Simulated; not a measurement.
# Phonons of ZnAg in the L10 ordering, part 2 of 2

The plan: relax ZnAg in the L10 ordering, check its phonons, and, if the lattice is stable, compute its Eliashberg function and ρ(T).

DFT PBE, scalar-relativistic, plane waves, PAW.

So far. Step 2 (Relaxation): The largest force is now zero by symmetry and the largest stress component 0.014 GPa. Step 3 (Relaxing tightly for phonons): The largest force is now zero by symmetry and the largest stress component 0.0050 GPa, small enough for phonons. The relaxed cell has a = 3.047, c = 3.486 Å (conventional setting).

The structure was built from a prototype and need not be the compound's stable phase.

## (4) Phonons: q 2×2×2, k 6×6×4

Before any scattering is computed, the phonons show whether the structure is a minimum.

File input.yaml:

```yaml
crystal:
  lattice:
    - [3.0468086835, 0.0, 0.0]
    - [0.0, 3.0468086835, 0.0]
    - [0.0, 0.0, 3.4860420532]
  atoms:
    - { symbol: Ag, position: [0.0, 0.0, 0.0] }
    - { symbol: Zn, position: [0.5, 0.5, 0.5] }
kpoints:
  mp_grid: { grid: [6, 6, 4] }
hamiltonian:
  xc: pbe
scf:
  occupations: { method: methfessel_paxton, width: 0.2 }
output:
  eigenvalues: true
phonons:
  method: dfpt
  qmesh: [2, 2, 2]
  temperatures: { t_max: 1000, t_step: 50 }
  qpath:
    path:
      - [[0.0, 0.0, 0.0], [0.0, 0.5, 0.0], [0.5, 0.5, 0.0], [0.0, 0.0, 0.0], [0.0, 0.0, 0.5], [0.0, 0.5, 0.5], [0.5, 0.5, 0.5], [0.0, 0.0, 0.5]]
      - [[0.0, 0.5, 0.0], [0.0, 0.5, 0.5]]
      - [[0.5, 0.5, 0.0], [0.5, 0.5, 0.5]]
    npoints: 10
```

Run with:

```sh
$ dft run input.yaml --threads 4 --pin off --max-ram 8192MiB --backend cpu --events-out ev --progress --plain --runs-dir out
```

Numbers of over 12 decimals in the logs are rounded to 6 here.

What it wrote:

```text
[...]
Crystal: 2 atoms, lattice volume = 32.361 Å³
Basis set: ecut = 420 eV, 635 PW (Γ), exchange–correlation on 48×48×48 points (8 copies of the dense FFT grid, shifted against one another)
Bands: 20, of which v1, the nominal top of the filled ones, is band 16 counted from 1 (15 counted from 0)
Symmetry: 16 space group operations
k-points: 30 of 144
[...]
SCF iter   1: F=—  HF=-10909.638846 eV  |F-HF|=—  |Δ(HF+E_count)|=         —  Δρ=1.19e-3  dr2=2.50e-4  ethr=1.77e-3  ⟨swp⟩=4.9  Hψ=2408  notcnv=0
[...]
SCF iter   8: F=-10909.639654 eV  HF=-10909.639654 eV  |F-HF|=5.46e-12  |Δ(HF+E_count)|=  1.24e-10  S|Δr|=    0.00e0  Δρ=1.21e-7  dr2=1.17e-12  ethr=1.00e-12  ⟨swp⟩=4.5  Hψ=2971  notcnv=0
SCF 1 converged in 8 iterations: F = -10909.639654 eV  dr2 = 1.17e-12
[...]
phonons: the bands overlap, so this run is a metal and interpolates without the dipole-dipole term. If the crystal is really an insulator or semiconductor, its LO-TO splitting is missing
NSCF: frozen V_eff on 30 k-points
WARN: eigensolver did not converge in 2 slots of this pass, the one above among them; of largest residual over every band (k=12): 1 band(s) unlocked (lowest unlocked band 19, counted from 0; max residual 6.62e-3 eV among the unlocked bands, 6.62e-3 eV over every band); of lowest unlocked band (k=11): band 19
[...]
DFPT response loops at q = (0, 0, 0) (fractional): preconditioner auto → Kerker (q_TF=auto, 2.709 Å⁻¹) (partly filled bands, converged f_vac=0.000); β = 1.00, the filter's whole step (`scf.mixing.beta` (0.50) is not read by the response loops under this deck's `scf.mixing.preconditioner`; to damp them name `kerker` or `kerker_dos`, under which they read `scf.mixing.beta`, and type it under 1.00, their step now; both keys bind the ground state too); Broyden in place of MSR1
[...]
SCF converged after 8 iterations
Stability not checked: this state was not tested for a lower state beside it, because cold or Methfessel-Paxton smearing, or corrected tetrahedra, fill the levels in a way that the test cannot read (fill_not_monotonic; see scf.lower_state_search)
Free energy (F): -10909.639654 eV
[...]
Internal energy: -10909.638680 eV  (E = F + TS)
E sigma→0 (E₀):  -10909.639410 eV
Entropy (-TS):   -0.000974 eV (-0.487 meV/atom)
Fermi energy:    14.762352 eV
[...]
--- Band table (eV; the first three rows and the last of 30) ---
  k-point 0: bands = [... 12 lower, 10.1968, 10.1968, 10.3543, 17.3816, 21.1202, 21.1202, 22.3022, 26.3488]
  k-point 1: bands = [... 12 lower, 9.9339, 9.9339, 10.3190, 13.7398, 22.4109, 22.4109, 26.1031, 26.6627]
  k-point 2: bands = [... 12 lower, 9.6829, 9.6829, 10.2830, 11.0278, 25.1726, 25.1726, 25.8452, 26.4395]
  k-point 29: bands = [... 12 lower, 10.4027, 10.8313, 16.1927, 18.4962, 18.4962, 18.6784, 18.6784, 18.8698]
--- Phonons (Γ-DFPT): 4 representative perturbations + reference (Σ response iterations 14) ---
  ASR residual: 3.201e-5 → 0.000e0 eV/Å²; symmetrization residual: 7.093e-6 eV/Å²
  ASR residual per site (eV/Å²): 3.19e-5 3.20e-5
  Γ frequencies (cm⁻¹): 0.00 0.00 0.00 131.17 131.17 158.28
--- Phonons (arbitrary-q DFPT): 6 irreducible q on the 2×2×2 mesh ---
  q = [0.0000, 0.0000, 0.0000] (star 1, of the zone-centre solve; hermiticity 3.78e-6, symmetrization 7.65e-12): 0.00 0.00 0.00 131.17 131.17 158.28
  q = [0.0000, 0.0000, -0.5000] (star 1, 4 solved perturbations in 156 linear systems a pass and spin channel, the states on 48 of 144 k-point pairs; hermiticity 2.91e-8, symmetrization 1.45e-8): 80.23 80.23 105.80 105.80 111.47 150.48
  q = [0.0000, -0.5000, 0.0000] (star 2, 6 solved perturbations on 48 of 144 k-point pairs; hermiticity 1.56e-13, symmetrization 3.93e-14): 75.65 87.04 106.97 121.99 125.04 137.67
[...]
sum rule: each row above includes the acoustic sum rule's correction from the zone centre's row sums; it moved no ω² by more than (0.36 cm⁻¹)²
  mesh force constants: q→R imaginary residual 3.12e-17; ASR residual 3.201e-5 → 0.000e0 eV/Å²; symmetrization residual 2.220e-15 eV/Å²
  interpolated dispersion: 93 rows × 6 modes
  density of states and harmonic sums: on the 20×20×18 q-mesh, interpolated from the force constants of a 2×2×2 supercell (no non-analytic term)
  largest difference from the sums on the solved wave vectors: F 1.56e-1 eV, S 2.06e-4 and C_V 5.01e-5 eV/K
  zero-point energy: 0.039077 eV/cell   skipped modes (ω ≤ 0): 39, of them read as no rigid motion or as one in doubt: 36 (4.583e-2 modes/cell left out, lowest -39.57 cm⁻¹)   left out of the sums: 7.71e-3 of the cell's modes: C_V's classical limit lies that fraction below 3 k_B per atom; for a crystal, a wire or a layer, F and S can be off by more, and a phonons.interpolated_qmesh denser along its periods is the remedy for the sampling
```

Elapsed: 25 s, on 4 threads of Arm Neoverse V1, shared host; peak memory 0.47 GiB.

This step gave:

```yaml
share_of_imaginary_modes_in_the_plain_interpolation_between_solved_wavevectors: 0.008
highest_frequency_solved_or_plainly_interpolated: 173.9 cm⁻¹
```

Solved on the 2×2×2 mesh alone; all other wavevectors are interpolated. Phonon branches along the path, in cm⁻¹:

```csv
point,branch 1,branch 2,branch 3,branch 4,branch 5,branch 6
Γ,0,0,0,131,131,158
X,76,87,107,122,125,138
M,60,60,98,128,155,155
Γ,0,0,0,131,131,158
Z,80,80,106,106,112,150
R,-40,53,89,112,168,174
A,93,118,118,125,125,135
Z,80,80,106,106,112,150
jump to X,76,87,107,122,125,138
R,-40,53,89,112,168,174
jump to M,60,60,98,128,155,155
A,93,118,118,125,125,135
```

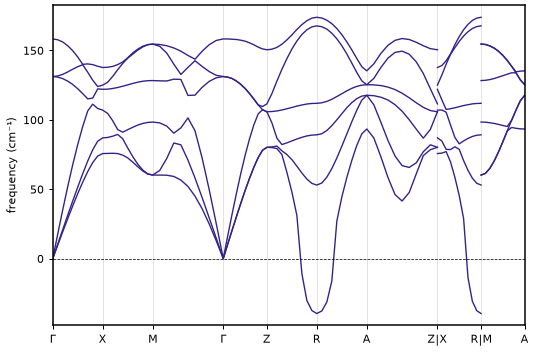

Phonon branches along the path.

Lowest modes at the softest wavevector of the mesh. The modes at q = (0.000, 0.500, 0.500) (shares of kinetic energy by element, %) (negative means imaginary):

```csv
mode,frequency (cm⁻¹),Ag %,Zn %
1,-39.6,64,36
2,53.0,49,51
3,89.2,100,0
4,111.9,0,100
5,167.7,36,64
6,173.9,51,49
```

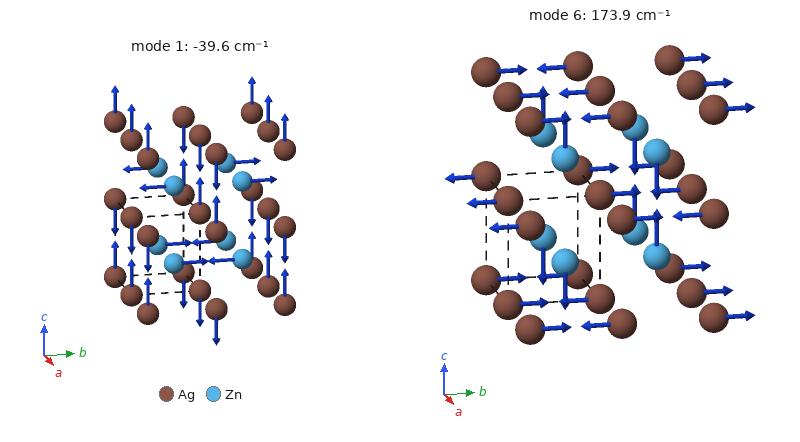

Displacement patterns of modes 1 and 6 at q = (0.000, 0.500, 0.500); arrows are exaggerated. 2×2×2 cells are drawn. Some periodic images of atoms are drawn too.

Among the solved wavevectors the lowest mode, translations apart, is -39.6 cm⁻¹, imaginary.

## (5) Phonons: q 2×2×2, k 8×8×6

An imaginary mode on so few k-points may come from the sampling, so the phonons are repeated with another k mesh.

Changes to input.yaml since step 4:

```diff
@@ -9,3 +9,3 @@
 kpoints:
-  mp_grid: { grid: [6, 6, 4] }
+  mp_grid: { grid: [8, 8, 6] }
 hamiltonian:
```

The mesh is denser.

What it wrote:

```text
[...]
Crystal: 2 atoms, lattice volume = 32.361 Å³
Basis set: ecut = 420 eV, 635 PW (Γ), exchange–correlation on 48×48×48 points (8 copies of the dense FFT grid, shifted against one another)
Bands: 20, of which v1, the nominal top of the filled ones, is band 16 counted from 1 (15 counted from 0)
Symmetry: 16 space group operations
k-points: 60 of 384
[...]
SCF iter   1: F=—  HF=-10909.678177 eV  |F-HF|=—  |Δ(HF+E_count)|=         —  Δρ=1.49e-3  dr2=2.29e-4  ethr=1.77e-3  ⟨swp⟩=4.9  Hψ=4847  notcnv=0
[...]
SCF iter  10: F=-10909.679008 eV  HF=-10909.679008 eV  |F-HF|=0.00e0  |Δ(HF+E_count)|=  5.46e-12  S|Δr|=    0.00e0  Δρ=8.49e-9  dr2=9.69e-15  ethr=1.00e-12  ⟨swp⟩=5.6  Hψ=4795  notcnv=0
SCF 1 converged in 10 iterations: F = -10909.679008 eV  dr2 = 9.69e-15
[...]
SCF converged after 10 iterations
[...]
Free energy (F): -10909.679008 eV
[...]
Internal energy: -10909.678195 eV  (E = F + TS)
E sigma→0 (E₀):  -10909.678804 eV
Entropy (-TS):   -0.000813 eV (-0.407 meV/atom)
Fermi energy:    14.506555 eV
[...]
--- Band table (eV; the first three rows and the last of 60) ---
  k-point 0: bands = [... 12 lower, 10.2017, 10.2017, 10.3566, 17.3803, 21.1198, 21.1198, 22.3027, 26.3521]
  k-point 1: bands = [... 12 lower, 10.0686, 10.0686, 10.3391, 15.2346, 21.7115, 21.7115, 25.0570, 26.2315]
  k-point 2: bands = [... 12 lower, 9.8126, 9.8126, 10.3036, 12.4042, 23.3237, 23.3237, 25.9775, 26.7849]
  k-point 59: bands = [... 12 lower, 10.4124, 10.8380, 16.1914, 18.4934, 18.4934, 18.6830, 18.6830, 18.8763]
[...]
ASR residual: 5.833e-6 → 0.000e0 eV/Å²; symmetrization residual: 5.455e-6 eV/Å²
  ASR residual per site (eV/Å²): 5.83e-6 4.91e-6
  Γ frequencies (cm⁻¹): 0.00 0.00 0.00 135.02 135.02 158.26
--- Phonons (arbitrary-q DFPT): 6 irreducible q on the 2×2×2 mesh ---
[...]
interpolated dispersion: 93 rows × 6 modes
[...]
```

Elapsed: 48 s, on 4 threads; peak memory 0.55 GiB.

Numbers from this step:

```
share of imaginary modes in the plain interpolation between solved wavevectors : 0.0106
highest frequency, solved or plainly interpolated                              : 176.0 cm⁻¹
```

Solved on the 2×2×2 mesh alone; all other wavevectors are interpolated. Phonon branches along the path, in cm⁻¹:

```csv
point,branch 1,branch 2,branch 3,branch 4,branch 5,branch 6
Γ,0,0,0,135,135,158
X,80,85,109,121,129,140
M,61,61,92,128,170,170
Γ,0,0,0,135,135,158
Z,81,81,105,106,106,135
R,-40,55,88,114,170,176
A,78,115,115,122,122,126
Z,81,81,105,106,106,135
jump to X,80,85,109,121,129,140
R,-40,55,88,114,170,176
jump to M,61,61,92,128,170,170
A,78,115,115,122,122,126
```

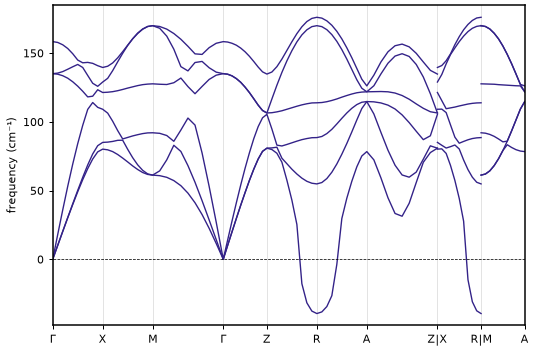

Phonon branches along the path.

Lowest modes at the softest wavevector of the mesh. The modes at q = (0.500, 0.000, 0.500) (shares of kinetic energy by element, %) (negative means imaginary):

```csv
mode,frequency (cm⁻¹),Ag %,Zn %
1,-39.5,63,37
2,54.8,51,49
3,88.5,100,0
4,113.8,0,100
5,169.9,37,63
6,176.0,49,51
```

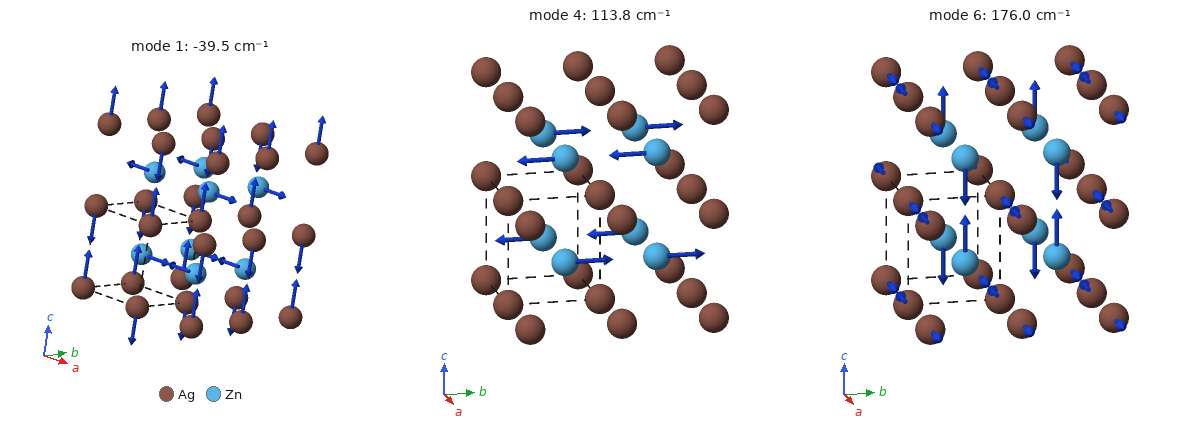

Displacement patterns of modes 1, 4 and 6 at q = (0.500, 0.000, 0.500); arrows are exaggerated. 2×2×2 cells are drawn. Some periodic images of atoms are drawn too.

The modes has structure finer than the step of the table below, so its rows give means over 20 cm⁻¹, whole bins alone (the curve runs from -48.4 to 191 cm⁻¹). Peaks (cm⁻¹: height): Ag 90.1: 0.0488, 154.8: 0.0357; Zn 75.0: 0.0168, 126.2: 0.0514, 154.8: 0.0570.

Phonopy on the run's constants, 19x19x17 mesh, Gaussian sigma 2.0 cm⁻¹. Table of modes by wavenumber; means over each step; values in 1/cm⁻¹/cell:

```csv
wavenumber (cm⁻¹),Ag,Zn
-20,0.00138,7.8e-4
0,6.8e-4,3.9e-4
20,0.00665,0.00393
40,0.0127,0.00680
60,0.0236,0.0123
80,0.0358,0.0134
100,0.0240,0.00682
120,0.00732,0.0399
140,0.0137,0.0299
160,0.0226,0.0343
180,1.0e-3,0.00116
```

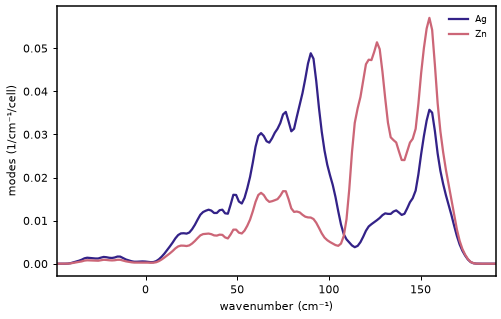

Modes, plotted against wavenumber.

No LO-TO term; unit eigenvectors of the mass-weighted matrix. Modes at Γ, with each element's share of the kinetic energy:

```csv
mode,frequency (cm⁻¹),symmetry,Ag %,Zn %
1,0.0,unnamed,62,38
2,0.0,unnamed,62,38
3,0.0,unnamed,62,38
4,135.0,Eu,38,62
5,135.0,Eu,38,62
6,158.3,A2u,38,62
```

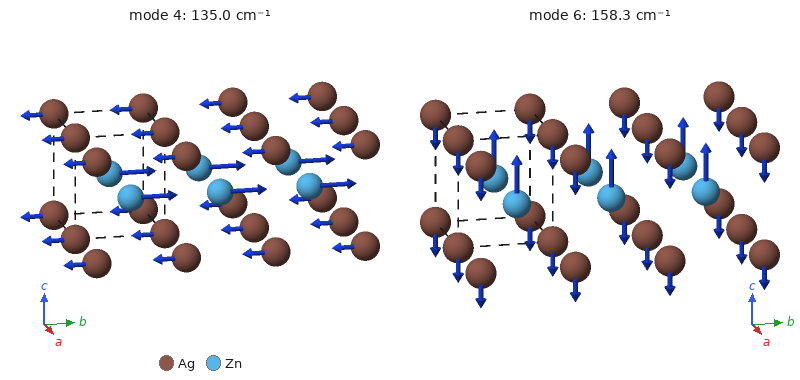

Displacement patterns of modes 4 and 6 at Γ; arrows are exaggerated. 2×3×1 cells are drawn. Some periodic images of atoms are drawn too.

Among the solved wavevectors the lowest mode, translations apart, is -39.5 cm⁻¹, imaginary.

## (6) Phonons by linear response: Fermi–Dirac smearing of 0.3 eV

The phonons are repeated on the same meshes with a wide Fermi–Dirac smearing, to see whether the soft mode comes from sharp features of the Fermi surface.

Changes to input.yaml since step 5:

```diff
@@ -13,3 +13,3 @@
 scf:
-  occupations: { method: methfessel_paxton, width: 0.2 }
+  occupations: { method: fermi_dirac, width: 0.3 }
 output:
```

What it wrote:

```text
band count auto-derived: 21 (N_el = 31.0; filled up to band 16; 20 by the electrons, moments and atoms)
[...]
Crystal: 2 atoms, lattice volume = 32.361 Å³
Basis set: ecut = 420 eV, 635 PW (Γ), exchange–correlation on 48×48×48 points (8 copies of the dense FFT grid, shifted against one another)
Bands: 21, of which v1, the nominal top of the filled ones, is band 16 counted from 1 (15 counted from 0)
Symmetry: 16 space group operations
k-points: 60 of 384
[...]
SCF iter   1: F=—  HF=-10909.752629 eV  |F-HF|=—  |Δ(HF+E_count)|=         —  Δρ=1.13e-3  dr2=1.39e-4  ethr=1.77e-3  ⟨swp⟩=4.9  Hψ=4954  notcnv=0
[...]
SCF iter   9: F=-10909.753428 eV  HF=-10909.753428 eV  |F-HF|=0.00e0  |Δ(HF+E_count)|=  4.00e-11  Δρ=9.11e-8  dr2=3.25e-12  ethr=1.00e-12  ⟨swp⟩=5.2  Hψ=5271  notcnv=0
SCF 1 converged in 9 iterations: F = -10909.753428 eV  dr2 = 3.25e-12
[...]
SCF converged after 9 iterations
Free energy (F): -10909.753428 eV
[...]
Internal energy: -10909.598941 eV  (E = F + TS)
E sigma→0 (E₀):  -10909.676184 eV
Entropy (-TS):   -0.154487 eV (-77.243 meV/atom)
Fermi energy:    14.505027 eV
[...]
--- Band table (eV; the first three rows and the last of 60) ---
  k-point 0: bands = [... 12 lower, 10.1961, 10.1961, 10.3472, 17.3815, 21.1221, 21.1221, 22.3025, 26.3538, ... 1 higher]
  k-point 1: bands = [... 12 lower, 10.0629, 10.0629, 10.3296, 15.2352, 21.7137, 21.7137, 25.0572, 26.2339, ... 1 higher]
  k-point 2: bands = [... 12 lower, 9.8067, 9.8067, 10.2938, 12.4033, 23.3261, 23.3261, 25.9811, 26.7867, ... 1 higher]
  k-point 59: bands = [... 12 lower, 10.4052, 10.8264, 16.1973, 18.4894, 18.4894, 18.6860, 18.6860, 18.8801, ... 1 higher]
[...]
ASR residual: 3.468e-4 → 0.000e0 eV/Å²; symmetrization residual: 8.228e-6 eV/Å²
  ASR residual per site (eV/Å²): 3.47e-4 1.03e-4
  Γ frequencies (cm⁻¹): 0.00 0.00 0.00 132.98 132.98 156.67
--- Phonons (arbitrary-q DFPT): 6 irreducible q on the 2×2×2 mesh ---
[...]
interpolated dispersion: 93 rows × 6 modes
[...]
```

Elapsed: 50 s, on 4 threads; peak memory 0.56 GiB.

Numbers from this step:

- share of imaginary modes in the plain interpolation between solved wavevectors: 0.0111
- highest frequency, solved or plainly interpolated: 175.6 cm⁻¹

Solved on the 2×2×2 mesh alone; all other wavevectors are interpolated. The phonon branches at the labelled points (cm⁻¹):

```csv
point,branch 1,branch 2,branch 3,branch 4,branch 5,branch 6
Γ,0,0,0,133,133,157
X,78,84,109,123,128,137
M,60,60,92,128,166,166
Γ,0,0,0,133,133,157
Z,80,80,106,106,106,141
R,-41,55,88,113,169,176
A,82,115,115,123,123,130
Z,80,80,106,106,106,141
jump to X,78,84,109,123,128,137
R,-41,55,88,113,169,176
jump to M,60,60,92,128,166,166
A,82,115,115,123,123,130
```

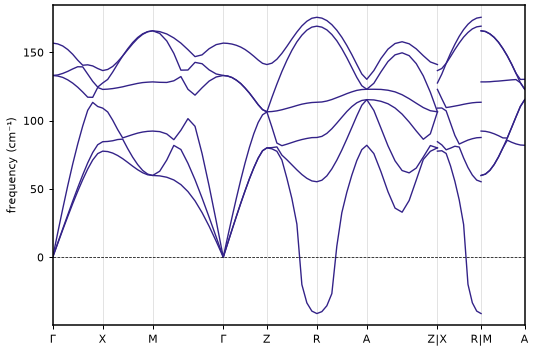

Phonon branches along the path.

Lowest modes at the softest wavevector of the mesh. The modes at q = (0.000, 0.500, 0.500) (shares of kinetic energy by element, %) (negative means imaginary):

```csv
mode,frequency (cm⁻¹),Ag %,Zn %
1,-41.3,63,37
2,55.2,52,48
3,87.6,100,0
4,113.4,0,100
5,169.1,37,63
6,175.6,48,52
```

Among the solved wavevectors the lowest mode, translations apart, is -41.3 cm⁻¹, imaginary.

## (7) Summary of results

- phonon run of the rows without a label of their own: PBE, q 2×2×2, k 8×8×6
- softest mode on the q mesh: -39.5 cm⁻¹ at q = (0.5, 0, 0.5)
- highest frequency, solved or plainly interpolated: 176 cm⁻¹

**Reading.** The lattice is dynamically unstable at this level: a mode at q = (0.5, 0, 0.5) is imaginary, 39.5i cm⁻¹, so no harmonic coupling constant or resistivity is defined for this structure. These meshes are coarse, and single modes of a metal can move by tens of cm⁻¹ with the k mesh. The mode is weak and these meshes are coarse, so a denser k mesh or another smearing could remove it. The structure was built by hand as an ordered model, and its stability against other phases was not tested.

[Logs are printed without paths, hosts, clocks, repeated set-up lines and the standing remarks that a program may print on its own settings, such as how far it seeks lower states.]

[Hosts, paths, dates, database ids (printed as entryN), source tags and the programs' standing remarks are cut or masked in the printed files.]
